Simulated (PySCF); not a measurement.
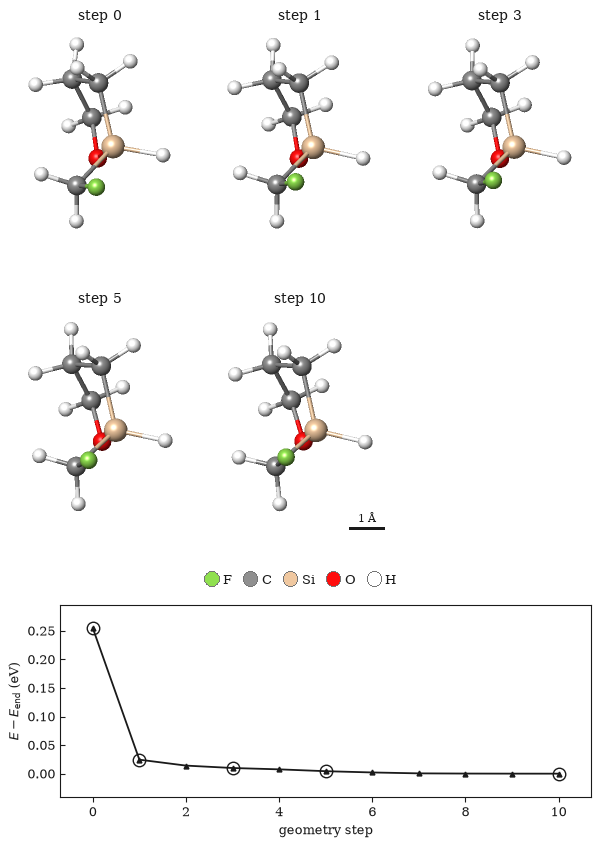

Frames of a relaxation of C4H9FOSi, marked on the history of the run. The picture is a ball-and-stick view, seen from a free direction.

The start comes from GFN2-xTB. Its atoms were then displaced at random by about 0.01 Å.

Method: PBE0-D3(BJ)/def2-SVP geometry optimisation, gas phase in PySCF. 

Q: What happens along the run?

A: The atom that moves furthest after the best rigid fit is the F atom (0.47 Å). By element the largest moves are F 0.47 Å, H 0.42 Å, O 0.19 Å, C 0.12 Å, Si 0.09 Å. Among the contacts that change: O–Si 1.612 → 1.684 Å, C–H 1.073 → 1.103 Å, C–Si 1.921 → 1.894 Å, C–C 1.564 → 1.538 Å. Among the angles between lasting bonds that change: Si–C–H 119.6° → 115.0°, F–C–H 104.6° → 109.2°, Si–C–H 115.0° → 110.8°. After 10 geometry steps the energy has fallen by 0.255 eV. From step 0 to 1: the F atom moves most (0.15 Å), energy −0.230 eV. From step 1 to 3: an H atom moves most (0.09 Å), energy −0.015 eV. From step 3 to 5: the F atom moves most (0.16 Å), energy −0.006 eV. From step 5 to 10: the F atom moves most (0.12 Å), energy −0.004 eV.

```json
{"step": "0", "E − E(0), eV": "0.0000"}
{"step": "1", "E − E(0), eV": "-0.2303"}
{"step": "2", "E − E(0), eV": "-0.2407"}
{"step": "3", "E − E(0), eV": "-0.2449"}
{"step": "4", "E − E(0), eV": "-0.2472"}
{"step": "5", "E − E(0), eV": "-0.2504"}
{"step": "6", "E − E(0), eV": "-0.2526"}
{"step": "7", "E − E(0), eV": "-0.2542"}
{"step": "8", "E − E(0), eV": "-0.2546"}
{"step": "9", "E − E(0), eV": "-0.2547"}
{"step": "10", "E − E(0), eV": "-0.2548"}
```

The PBE0-D3(BJ)/def2-SVP geometry optimisation behind this (16 atoms in its input) took 1.8 min (wall time) on one thread of Arm Neoverse V2, with a peak memory of 0.59 GiB. The host was shared with other jobs.
